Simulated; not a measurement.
CHCl$_{2}$FGe

Input file:

```
crystal:
  periodic: [false, false, false]
  atoms:
    - {symbol: C, position_ang: [-0.357733, -0.782655, -0.300532]}
    - {symbol: Cl, position_ang: [1.016834, -1.651576, 0.362636]}
    - {symbol: Cl, position_ang: [-1.524899, -0.246269, 0.993768]}
    - {symbol: F, position_ang: [-1.291215, 1.203971, -2.025057]}
    - {symbol: Ge, position_ang: [-0.053762, 1.170957, -0.771781]}
    - {symbol: H, position_ang: [-0.919515, -1.426878, -0.987954]}
basis:
  gaussian: {orbitals: def2-TZVPD}
hamiltonian: {xc: pbe0}
output: {forces: true, orbitals: {seedname: orbitals}}
```

Command:

```sh
dft run input.yaml --threads 1 --pin off --max-ram 2610MiB --events-out events.jsonl --progress --plain --runs-dir runs
```

Geometry: PBE0-D3(BJ)/def2-SVP.

All numbers below come from an electronic-structure code, isolated molecule in a Gaussian basis; Kohn-Sham density functional theory, functional PBE0.

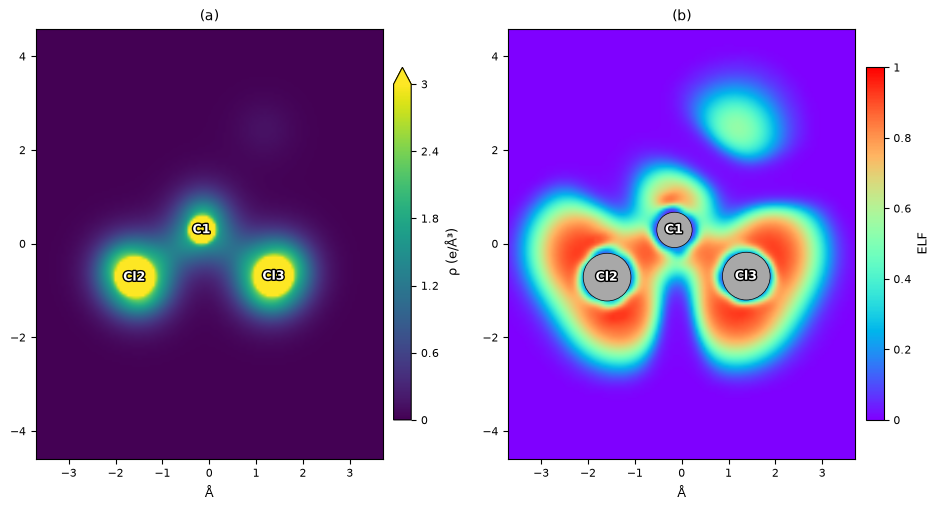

Figure 1. (a) electron density; (b) ELF on the plane of atoms Cl2, C1 and Cl3. Grey discs cover the atomic cores in the ELF map.

Question: Interpret the plot.

Answer:
- The section cuts through C and Cl sites.
- C–Cl (1.76 Å): the density is about 1.4 e/Å³ at the midpoint; the ELF peaks at about 0.85 between the atoms (a covalent bond).
- C–Cl (1.82 Å): ρ is about 1.2 e/Å³ halfway; the ELF peaks at about 0.85 between the atoms, as expected for a covalent bond.
- The ELF also peaks beside Cl2 and Cl3, away from the bonds: lone-pair regions.

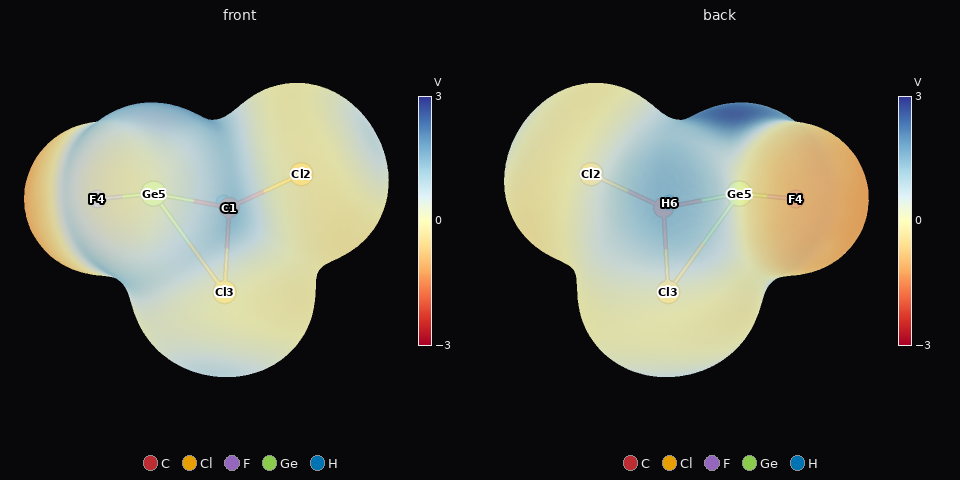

Figure 2. The electrostatic potential painted on the density surface at 0.002 e/bohr³, seen from the front and from behind; red is negative and blue positive.

Question: Which sites attract a positive test charge, and which a negative one?

Answer: A positive charge is drawn to the negative regions and a negative charge to the positive ones. The most negative region (about −1.1 V, or −25 kcal/mol for a unit charge) lies over F4, the most positive (about +2.5 V, or +58 kcal/mol for a unit charge) over Ge5. Cl2 shows a σ-hole: about +0.8 V, or +18 kcal/mol for a unit charge at the tip opposite its bond, against about −0.1 V on its flanks.

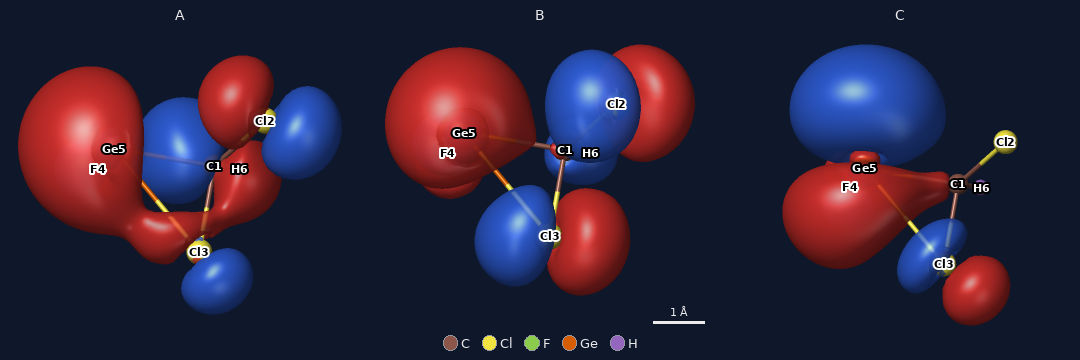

Figure 3. Three frontier orbitals at ±0.08 Å⁻³ᐟ² (blue and red are the two phases), in no order.

Question: Order the three orbitals by energy and name them.

Answer: B is the HOMO−1 (−9.18 eV). Its weight (Hirshfeld) is mainly on Cl2 (about 35 %), Ge5 (about 25 %), Cl3 (about 25 %) and F4 (about 10 %). A is the HOMO (−7.47 eV). It lies mainly on Ge5 (about 40 %), C1 (about 25 %), Cl2 (about 20 %) and Cl3 (about 10 %). C is the LUMO (−2.40 eV). Its weight (Hirshfeld) is mainly on Ge5 (about 80 %) and Cl3 (about 10 %).

Question: What is the HOMO–LUMO gap?

Answer: 5.07 eV between the orbital energies.

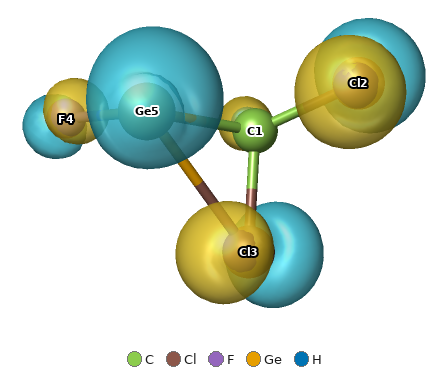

Figure 4. The HOMO−1 at ±0.15 Å⁻³ᐟ² (yellow and cyan are the two phases), seen across its widest extent.

Question: What is the character of this orbital?

Answer: It lies mainly on Cl2 (about 35 %), Ge5 (about 25 %), Cl3 (about 25 %) and F4 (about 10 %). Its energy is −9.18 eV.

Time and hardware: the run behind this (6 atoms in its input) took 12 s of wall time on one thread of Intel Xeon 6975P-C (Granite Rapids). The host was shared, so the time is rough. The program was a development build.
